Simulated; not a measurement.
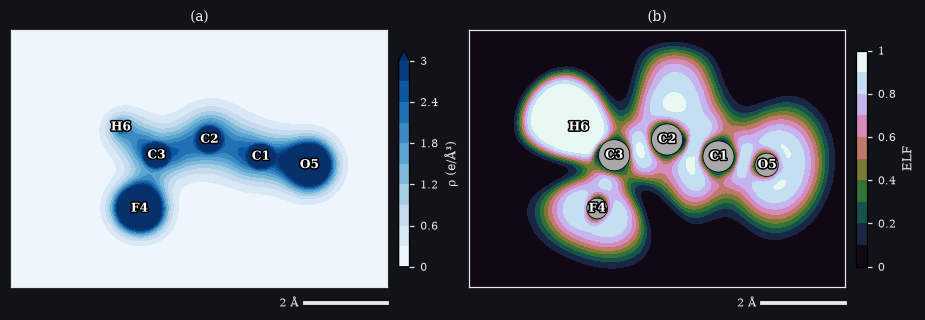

Figure. C3HFO (SMILES O=C=C=CF). (a) electron density; (b) ELF on the molecular plane. Grey discs cover the atomic cores in the ELF map.

Geometry: BLYP-D3(BJ)/def2-SVP.

These are results of isolated molecule in a Gaussian basis; Kohn-Sham density functional theory, functional PBE0, not measurements.

```xyz
6

C    -1.0508   -2.5451   -0.9057
C     0.2440   -2.3668   -0.8216
C     1.3721   -2.7811   -0.2404
F     1.4380   -3.7834    0.6652
O    -2.2152   -2.5772   -1.0957
H     2.3787   -2.3648   -0.4221
```

### Describe what can be read from this map.

The section cuts through C, F, O and H sites. C–O (1.18 Å): the density is about 3.6 e/Å³ at the midpoint; the ELF peaks at about 0.85 between the atoms: a short, multiple covalent bond. C–C (1.31 Å): the density is about 2.3 e/Å³ at the midpoint; the ELF peaks at about 0.90 between the atoms (a multiple bond). C–F (1.35 Å): the density is about 2.2 e/Å³ at the midpoint, with its minimum of 1.8 e/Å³ about 0.5 Å from C; the ELF peaks at about 0.85 between the atoms; a polar covalent bond. C–H (1.10 Å): ρ is about 2.1 e/Å³ halfway; the ELF climbs to about 1 towards the hydrogen, as it does in any bond to H: a covalent bond by its length. The ELF also peaks beside F4 and O5, away from the bonds: lone-pair regions.

Cost: the run behind this (6 atoms in its input) took 2.2 s on 2 threads of Intel Xeon 6975P-C (Granite Rapids). Command: `dft run input.yaml --threads 2 --pin off --max-ram 4350MiB --events-out events.jsonl --progress --plain --runs-dir runs`. The host was shared, and the program was a development build.
